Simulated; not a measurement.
# BNH6 (SMILES [BH3-][NH3+]): BCCD(T)/def2-TZVP

Aim: the vertical singlet–triplet gap of BNH6 at BCCD(T)/def2-TZVP, from 2 runs. 

The results are computed with an electronic-structure code.

51 further runs of the same task are left out: 51 set aside as unsound or not needed.

### Step 1. The system as given

BNH6 has 8 atoms, charge 0, and is taken as a singlet. As SMILES, `[BH3-][NH3+]`. The coordinates come from a PBE0-D4/def2-TZVP relaxation.

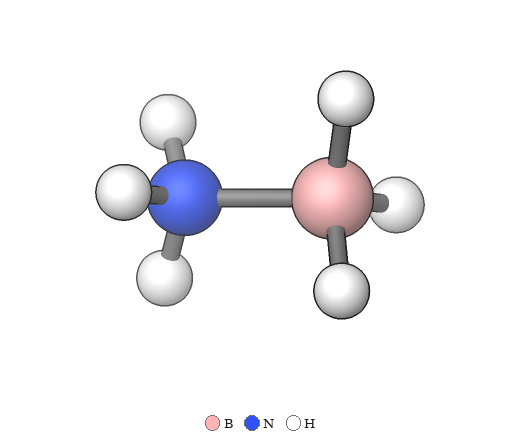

The structure, seen from a chosen angle (boron pink, nitrogen blue, hydrogen white).

### Step 2. The energy at BCCD(T)/def2-TZVP

The input, run.yaml:

```yaml
crystal:
  periodic: [false, false, false]
  atoms:
    - {symbol: B, position_ang: [-0.191300, 0.250800, -0.775400]}
    - {symbol: "N", position_ang: [0.206500, -0.255100, 0.731700]}
    - {symbol: H, position_ang: [-0.078200, -0.728400, -1.481000]}
    - {symbol: H, position_ang: [-1.332600, 0.649700, -0.687200]}
    - {symbol: H, position_ang: [0.604400, 1.126600, -1.038400]}
    - {symbol: H, position_ang: [0.140800, 0.507000, 1.398700]}
    - {symbol: H, position_ang: [1.156600, -0.611300, 0.755300]}
    - {symbol: H, position_ang: [-0.414000, -0.996500, 1.040500]}
basis:
  gaussian:
    orbitals: def2-TZVP
scf:
  omitted_lower_state_checks: [cluster_reference, increment]
correlation:
  method: bccd_t
  frozen_orbitals: {B: 1, H: 0, "N": 1}
accuracy: high
```

Started as:

```bash
dft run run.yaml --threads 1 --pin off --max-ram 3480MiB --events-out events.jsonl --progress --plain --runs-dir runs
```

The log of the run:

```text
Warning: RAYON_NUM_THREADS=1 ignored (pool sized by the plan → 1); use --threads N
Functional definition: HF
  name "HF"
  exchange = exact_x
  correlation = 0
these checks for a lower state are left out or cut short: cluster_reference, increment
1878 factors; integrals over basis functions are off by at most 3.7e-9 eV
mean field evaluation 1: about -2247.0740 eV, gradient 2.8e1 eV
mean field evaluation 2: about -2247.0752 eV, gradient 2.8e1 eV
mean field evaluation 4: about -2249.0528 eV, gradient 2.8e0 eV
mean field evaluation 8: about -2249.0771 eV, gradient 9.1e-5 eV
mean field -2249.07712058 eV, -82.6520597021 hartree, gradient 2.3e-8 eV, S^2 0.000000; 0 other end points of the search recorded, 0 dependent functions left out
2 core orbitals not correlated: weight in the atoms' cores, before any rotation towards them, 1.000 or more for the frozen orbitals, at most 0.000 for the correlated occupied ones
reference -2249.07712058 eV, -82.6520597021 hartree; 7, 7 occupied and 89, 89 virtual orbitals, 1878 factors
second order -9.54350538 eV of doubles, -0.00000000 eV of singles
cycle   1  -10.15210711 eV  change   -6.1e-1 eV  update   6.0e-2
cycle   2  -10.40995914 eV  change   -2.6e-1 eV  update   1.8e-2
cycle   3  -10.43676468 eV  change   -2.7e-2 eV  update   5.9e-3
cycle   4  -10.43709939 eV  change   -3.3e-4 eV  update   1.6e-3
cycle   5  -10.43629390 eV  change    8.1e-4 eV  update   4.8e-4
cycle   6  -10.43631092 eV  change   -1.7e-5 eV  update   1.3e-4
cycle   7  -10.43626773 eV  change    4.3e-5 eV  update   2.8e-5
cycle   8  -10.43626894 eV  change   -1.2e-6 eV  update   8.9e-6
cycle   9  -10.43626611 eV  change    2.8e-6 eV  update   2.1e-6
cycle  10  -10.43626473 eV  change    1.4e-6 eV  update   6.5e-7
cycle  11  -10.43626493 eV  change   -2.0e-7 eV  update   1.8e-7
cycle  12  -10.43626503 eV  change   -1.1e-7 eV  update   6.8e-8
cycle  13  -10.43626507 eV  change   -3.8e-8 eV  update   3.5e-8
cycle  14  -10.43626508 eV  change   -6.5e-9 eV  update   1.9e-8
cycle  15  -10.43626522 eV  change   -1.5e-7 eV  update   1.4e-7
cycle  16  -10.43626522 eV  change    2.3e-9 eV  update   3.1e-8
cycle  17  -10.43626523 eV  change   -6.9e-9 eV  update   9.4e-9
cycle  18  -10.43626523 eV  change   9.1e-10 eV  update   2.3e-9
cycle  19  -10.43626523 eV  change   2.1e-10 eV  update  6.6e-10
perturbative correction -0.32561919 eV, -0.0119662845 hartree
Total energy: -2259.83900500 eV, -83.0475516598 hartree
Checks for a lower state left out: cluster_reference, increment
```

It took 15 s on 1 thread of Arm Neoverse V2, shared host; peak memory 0.91 GiB.

### Step 3. The triplet at the same level

Edit run.yaml of step 2 so:

```diff
@@ -4,3 +4,3 @@
     - {symbol: B, position_ang: [-0.191300, 0.250800, -0.775400]}
-    - {symbol: "N", position_ang: [0.206500, -0.255100, 0.731700]}
+    - {symbol: N, position_ang: [0.206500, -0.255100, 0.731700]}
     - {symbol: H, position_ang: [-0.078200, -0.728400, -1.481000]}
@@ -14,4 +14,5 @@
     orbitals: def2-TZVP
-scf:
-  omitted_lower_state_checks: [cluster_reference, increment]
+magnetization:
+  spin_polarized: true
+  initial_magnetization: 2
 correlation:
@@ -20 +21,3 @@
 accuracy: high
+scf:
+  omitted_lower_state_checks: [cluster_reference, increment]
```

Started as:

```bash
dft run run.yaml --threads 1 --pin off --max-ram 3480MiB --events-out events.jsonl --progress --plain --runs-dir runs
```

The log of the run:

```text
Warning: RAYON_NUM_THREADS=1 ignored (pool sized by the plan → 1); use --threads N
[... 4 set-up lines as earlier in the session ...]
these checks for a lower state are left out or cut short: cluster_reference, increment
1878 factors; integrals over basis functions are off by at most 3.7e-9 eV
mean field evaluation 1: about -2239.1296 eV, gradient 2.0e1 eV
mean field evaluation 2: about -2239.1342 eV, gradient 2.0e1 eV
mean field evaluation 4: about -2241.7190 eV, gradient 3.1e0 eV
mean field evaluation 8: about -2241.9090 eV, gradient 2.3e-1 eV
mean field evaluation 16: about -2241.9132 eV, gradient 4.1e-7 eV
mean field evaluation 32: about -2241.4144 eV, gradient 5.8e0 eV
mean field evaluation 64: about -2240.3223 eV, gradient 3.2e0 eV
mean field -2241.91325742 eV, -82.3887925868 hartree, gradient 5.3e-8 eV, S^2 2.011862; 12 other end points of the search recorded, 0 dependent functions left out
2 core orbitals not correlated: weight in the atoms' cores, before any rotation towards them, 1.000 or more for the frozen orbitals, at most 0.000 for the correlated occupied ones
reference -2241.91325742 eV, -82.3887925868 hartree; 8, 6 occupied and 88, 90 virtual orbitals, 1878 factors
second order -9.39293021 eV of doubles, -0.00000000 eV of singles
cycle   1  -9.90357880 eV  change   -5.1e-1 eV  update   7.7e-2
cycle   2  -10.20477309 eV  change   -3.0e-1 eV  update   3.1e-2
cycle   3  -10.25839418 eV  change   -5.4e-2 eV  update   2.1e-2
cycle   4  -10.25405226 eV  change    4.3e-3 eV  update   1.3e-2
cycle   5  -10.25639803 eV  change   -2.3e-3 eV  update   8.9e-3
cycle   6  -10.25928713 eV  change   -2.9e-3 eV  update   5.6e-3
cycle   7  -10.26076397 eV  change   -1.5e-3 eV  update   3.3e-3
cycle   8  -10.26169321 eV  change   -9.3e-4 eV  update   1.6e-3
cycle   9  -10.26161451 eV  change    7.9e-5 eV  update   7.8e-4
cycle  10  -10.26104290 eV  change    5.7e-4 eV  update   3.7e-4
cycle  11  -10.26134688 eV  change   -3.0e-4 eV  update   2.1e-4
cycle  12  -10.26128315 eV  change    6.4e-5 eV  update   9.7e-5
cycle  13  -10.26128310 eV  change    5.5e-8 eV  update   3.9e-5
cycle  14  -10.26125774 eV  change    2.5e-5 eV  update   1.9e-5
cycle  15  -10.26125157 eV  change    6.2e-6 eV  update   1.3e-5
cycle  16  -10.26125279 eV  change   -1.2e-6 eV  update   1.2e-5
cycle  17  -10.26125309 eV  change   -2.9e-7 eV  update   1.2e-5
cycle  18  -10.26125377 eV  change   -6.8e-7 eV  update   1.2e-5
cycle  19  -10.26125371 eV  change    6.0e-8 eV  update   1.2e-5
cycle  20  -10.26125364 eV  change    6.6e-8 eV  update   1.2e-5
cycle  21  -10.26125449 eV  change   -8.4e-7 eV  update   1.2e-5
cycle  22  -10.26125425 eV  change    2.3e-7 eV  update   1.2e-5
cycle  23  -10.26125427 eV  change   -1.2e-8 eV  update   1.2e-5
cycle  24  -10.26128158 eV  change   -2.7e-5 eV  update   1.1e-5
cycle  25  -10.26128258 eV  change   -1.0e-6 eV  update   1.0e-5
cycle  26  -10.26137960 eV  change   -9.7e-5 eV  update   9.6e-6
cycle  27  -10.26142452 eV  change   -4.5e-5 eV  update   1.6e-5
cycle  28  -10.26158106 eV  change   -1.6e-4 eV  update   2.1e-5
cycle  29  -10.26156073 eV  change    2.0e-5 eV  update   3.7e-5
cycle  30  -10.26151404 eV  change    4.7e-5 eV  update   3.4e-5
cycle  31  -10.26148295 eV  change    3.1e-5 eV  update   2.9e-5
cycle  32  -10.26145907 eV  change    2.4e-5 eV  update   2.5e-5
cycle  33  -10.26140160 eV  change    5.7e-5 eV  update   2.3e-5
cycle  34  -10.26140227 eV  change   -6.7e-7 eV  update   1.6e-5
cycle  35  -10.26125976 eV  change    1.4e-4 eV  update   1.6e-5
cycle  36  -10.26127598 eV  change   -1.6e-5 eV  update   1.3e-6
cycle  37  -10.26125925 eV  change    1.7e-5 eV  update   1.6e-6
cycle  38  -10.26126503 eV  change   -5.8e-6 eV  update   6.1e-7
cycle  39  -10.26126349 eV  change    1.5e-6 eV  update   2.6e-7
cycle  40  -10.26126424 eV  change   -7.4e-7 eV  update   1.4e-7
cycle  41  -10.26126324 eV  change    1.0e-6 eV  update   1.2e-7
cycle  42  -10.26126334 eV  change   -1.0e-7 eV  update   6.1e-8
cycle  43  -10.26126343 eV  change   -9.2e-8 eV  update   2.8e-8
cycle  44  -10.26126342 eV  change    1.3e-8 eV  update   1.0e-8
cycle  45  -10.26126341 eV  change    1.0e-8 eV  update   5.4e-9
cycle  46  -10.26126341 eV  change   -2.5e-9 eV  update   3.3e-9
cycle  47  -10.26126341 eV  change    2.8e-9 eV  update   1.8e-9
cycle  48  -10.26126341 eV  change   9.4e-10 eV  update  6.4e-10
perturbative correction -0.40220156 eV, -0.0147806349 hartree
Total energy: -2252.57672239 eV, -82.7806676965 hartree
Checks for a lower state left out: cluster_reference, increment
```

Run time: 95 s. Hardware: 1 thread of Arm Neoverse V2, shared host; peak memory 2 GiB.

### Step 4. What came out

At BCCD(T)/def2-TZVP, 2 core orbitals frozen:

| quantity | value |
| --- | --- |
| singlet: total energy | -83.04755 Eh |
| singlet: correlation energy (2 core orbitals frozen) | -395.5 mEh |
| singlet: (T) correction | -11.97 mEh |
| triplet: total energy | -82.78067 Eh |
| triplet: correlation energy (2 core orbitals frozen) | -391.9 mEh |
| triplet: (T) correction | -14.78 mEh |
| triplet: ⟨S²⟩ of the reference determinant | 2.012 |
| vertical energy of the triplet above the singlet | 7.262 eV |

In words: At this shape the triplet lies 7.26 eV (167 kcal/mol) above the singlet. The triples (singlet) make up 3.0 % of the correlation energy. The triples (triplet) make up 3.8 % of the correlation energy.
